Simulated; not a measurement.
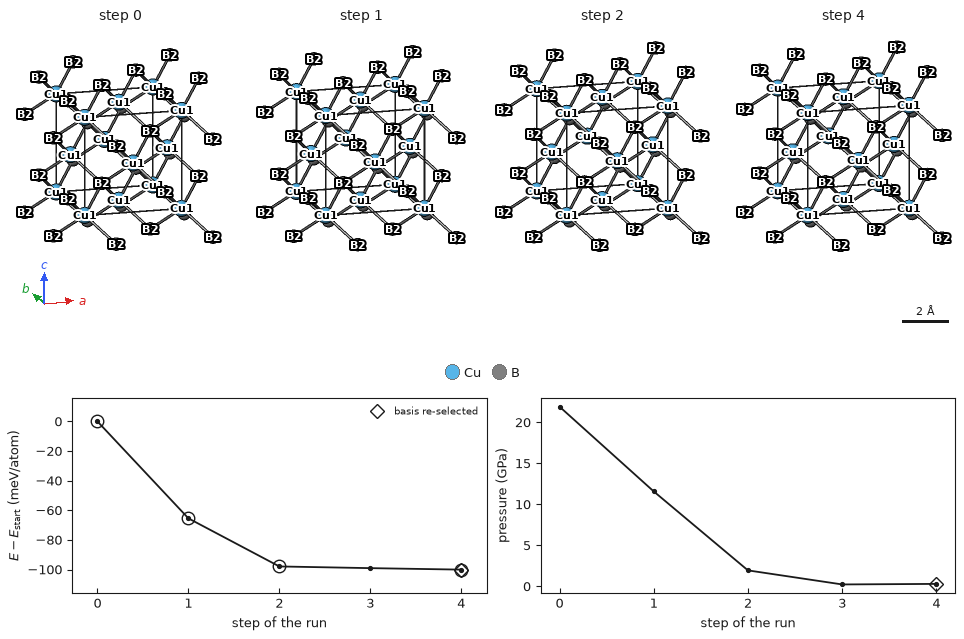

Frames of a relaxation of a crystal of CuB (built on the zinc blende_216 type) (coarse preliminary run), marked on the history of the run. The picture is a ball-and-stick view of the conventional cell (4 times the calculation's cell), seen slightly off an axis. Lengths and directions refer to the drawn axes.

Case: zinc blende type (F-43m, No. 216).

Method: DFT r2SCAN, scalar-relativistic, plane waves, PAW. Set-up: plane-wave cutoff 500 eV; k-point mesh 6 × 6 × 6; occupations gaussian; smearing width 0.1 eV; no spin polarisation; cell and atoms relaxed; force threshold 0.04 eV/Å; at most 70 steps.

### What happens along the run?

After 3 accepted moves (4 points after the start) the energy has fallen by 100 meV per atom. All forces vanish by symmetry, so only the cell relaxes. The pressure goes from 21.92 to 0.30 GPa. The SCF was repeated once at an unchanged geometry on a basis and grid sized afresh for the cell, which shifted the energy by 1.0 meV per atom at most. No atom moves by more than 0.005 Å relative to the cell. Cell: a = b = c 4.414 → 4.627 Å (+4.8 %). Volume +15.1 %. Among the contacts that change: Cu1–B2 1.911 → 2.003 Å. The space group stays F-43m (No. 216). Energy changes below include the shifts from bases selected anew. From step 0 to 1: volume +5.9 %, energy −65.4 meV per atom. From step 1 to 2: volume +7.1 %, energy −32.5 meV per atom. From step 2 to 4: volume +1.5 %, energy −2.1 meV per atom.

```
step  E − E(0), meV/atom  pressure, GPa  volume, Å³/atom                      note
   0                0.00          21.92           10.753                          
   1              -65.44          11.58           11.391                          
   2              -97.92           1.95           12.200                          
   3              -99.07           0.24           12.379                          
   4             -100.07           0.30           12.379  same geometry, new basis
```

Run time: the r2SCAN cell relaxation behind this (2 atoms in its input) took 6.8 s of wall time on one thread of Intel Xeon 6975P-C (Granite Rapids), with a peak memory of 0.4 GiB. Command: `dft run input.yaml --threads 1 --pin off --max-ram 2560MiB --backend cpu --events-out ev --progress --plain --runs-dir out`. The host was shared with other jobs. The program was a development build.
